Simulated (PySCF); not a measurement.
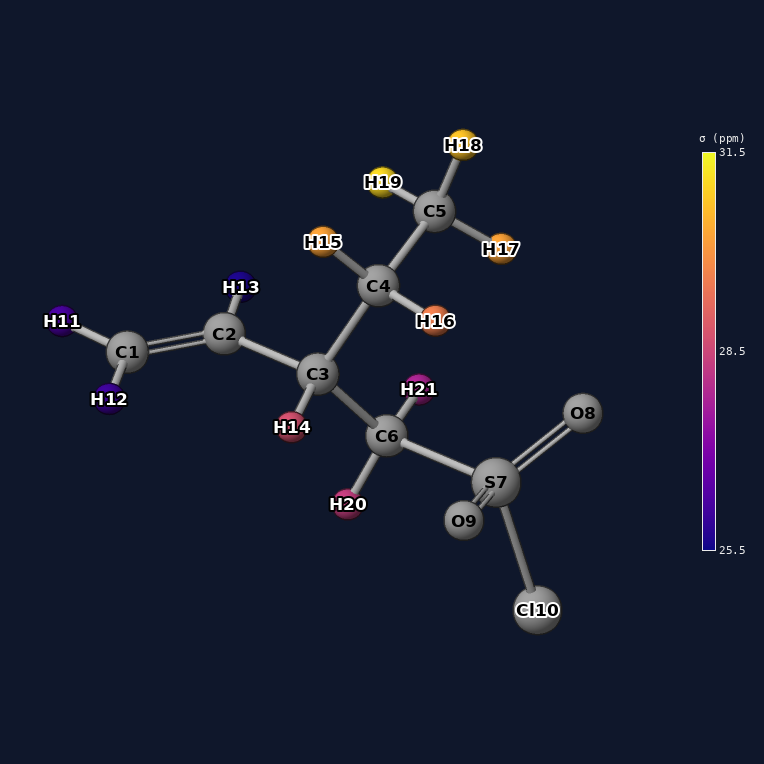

Atoms are coloured by their isotropic NMR shieldings (H only, the others grey). The computed structure is the end point of a GFN2-xTB optimisation. No frequency run is at hand to confirm it as a minimum. Method: GIAO PBE0/pcSseg-1 NMR shielding, non-relativistic, gas phase (PySCF 2.14.0).

> Which H atom is the most shielded (lowest chemical shift)?

H19 (31.04 ppm).

> Which H atom is the least shielded (highest chemical shift)?

H13 (25.65 ppm).

> How wide is the range of H shifts?

5.39 ppm.

Give the isotropic NMR shieldings of the H atoms atom by atom.

```csv
atom,σ (ppm)
H11,26.23
H12,26.07
H13,25.65
H14,28.72
H15,30.21
H16,29.61
H17,30.23
H18,30.75
H19,31.04
H20,28.32
H21,27.82
```

Run time: the PBE0/pcSseg-1 NMR shielding run behind this (21 atoms in its input) took 57 s of wall time on one thread of Arm Neoverse V1, with a peak memory of 1.1 GiB. The host was shared with other jobs.
